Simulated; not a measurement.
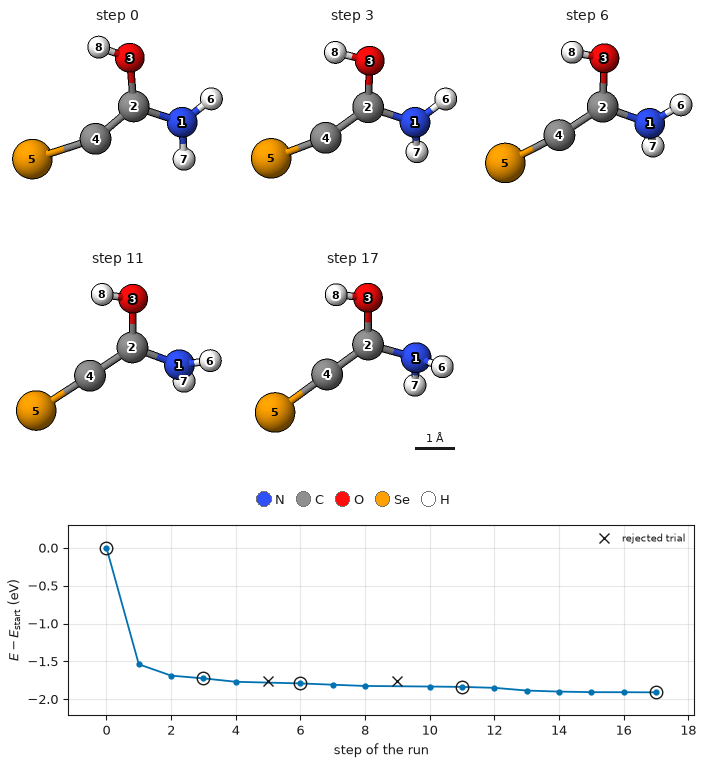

Frames of a relaxation of C₂H₃NOSe (coarse preliminary run), marked on the history of the run. A ball-and-stick model, seen at a tilt.

The start comes from a force field.

All numbers below come from RKS PBE-D4/def2-SVP.

The input:
```yaml
crystal:
  periodic: [false, false, false]
  atoms:
    - {symbol: N, position_ang: [0.585500, -0.087700, 1.223200]}
    - {symbol: C, position_ang: [0.076000, -0.202000, -0.131900]}
    - {symbol: O, position_ang: [-0.337100, -1.457300, -0.599100]}
    - {symbol: C, position_ang: [0.096100, 0.845600, -0.932200]}
    - {symbol: Se, position_ang: [-1.172500, 2.394300, -1.502500]}
    - {symbol: H, position_ang: [0.581900, -0.854500, 1.844800]}
    - {symbol: H, position_ang: [0.857900, 0.893000, 1.581400]}
    - {symbol: H, position_ang: [-0.595600, -1.588400, -1.539500]}
basis:
  gaussian: {orbitals: def2-SVP}
hamiltonian: {xc: pbe, dispersion: d4}
relax: {f_tol: 0.03, max_steps: 200}
```

Run as
```bash
dft run in.yaml --threads 4 --pin off --events-out ev --progress --plain --max-ram 10444MiB
```

Describe the path.

Answer. H6 moves most after the best rigid fit: 0.96 Å. Largest moves by element: H 0.96 Å, Se 0.56 Å, C 0.41 Å, N 0.22 Å, O 0.16 Å. Near-neighbour distances that change, for instance: C4–Se5 2.082 → 1.725 Å, N1–H7 1.079 → 1.023 Å, N1–C2 1.452 → 1.400 Å, N1–H6 0.987 → 1.029 Å. Bond angles that change, for instance: C2–C4–Se5 138.4° → 174.6°, C2–O3–H8 121.0° → 107.7°, H6–N1–H7 119.9° → 110.9°. After 15 accepted moves (17 points after the start) the energy has fallen by 1.909 eV. The largest force component goes from 5.5 to 0.019 eV/Å. The line search rejected the trial steps at points 5, 9 of the run, counted from 0. The run took 14 s on 4 threads of Intel Xeon Platinum 8488C (shared host). From step 0 to 3: H atoms move most (0.25 Å), energy −1.725 eV. From step 3 to 6: H6 moves most (0.27 Å), energy −0.067 eV. From step 6 to 11: H6 moves most (0.39 Å), energy −0.046 eV. From step 11 to 17: N1 moves most (0.22 Å), energy −0.072 eV.

```json
{"step": "0", "E − E(0), eV": "0.0000", "largest force component, eV/Å": "5.5354", "note": ""}
{"step": "1", "E − E(0), eV": "-1.5387", "largest force component, eV/Å": "1.3001", "note": ""}
{"step": "2", "E − E(0), eV": "-1.6883", "largest force component, eV/Å": "0.9417", "note": ""}
{"step": "3", "E − E(0), eV": "-1.7246", "largest force component, eV/Å": "0.3593", "note": ""}
{"step": "4", "E − E(0), eV": "-1.7696", "largest force component, eV/Å": "0.2176", "note": ""}
{"step": "5", "E − E(0), eV": "-1.7614", "largest force component, eV/Å": "0.9003", "note": "rejected"}
{"step": "6", "E − E(0), eV": "-1.7913", "largest force component, eV/Å": "0.1501", "note": ""}
{"step": "7", "E − E(0), eV": "-1.8084", "largest force component, eV/Å": "0.2650", "note": ""}
{"step": "8", "E − E(0), eV": "-1.8249", "largest force component, eV/Å": "0.3366", "note": ""}
{"step": "9", "E − E(0), eV": "-1.7614", "largest force component, eV/Å": "1.2368", "note": "rejected"}
{"step": "10", "E − E(0), eV": "-1.8325", "largest force component, eV/Å": "0.2088", "note": ""}
{"step": "11", "E − E(0), eV": "-1.8375", "largest force component, eV/Å": "0.1137", "note": ""}
{"step": "12", "E − E(0), eV": "-1.8496", "largest force component, eV/Å": "0.9882", "note": ""}
{"step": "13", "E − E(0), eV": "-1.8854", "largest force component, eV/Å": "0.6737", "note": ""}
{"step": "14", "E − E(0), eV": "-1.8992", "largest force component, eV/Å": "0.4319", "note": ""}
{"step": "15", "E − E(0), eV": "-1.9069", "largest force component, eV/Å": "0.2555", "note": ""}
{"step": "16", "E − E(0), eV": "-1.9076", "largest force component, eV/Å": "0.1391", "note": ""}
{"step": "17", "E − E(0), eV": "-1.9093", "largest force component, eV/Å": "0.0186", "note": ""}
```
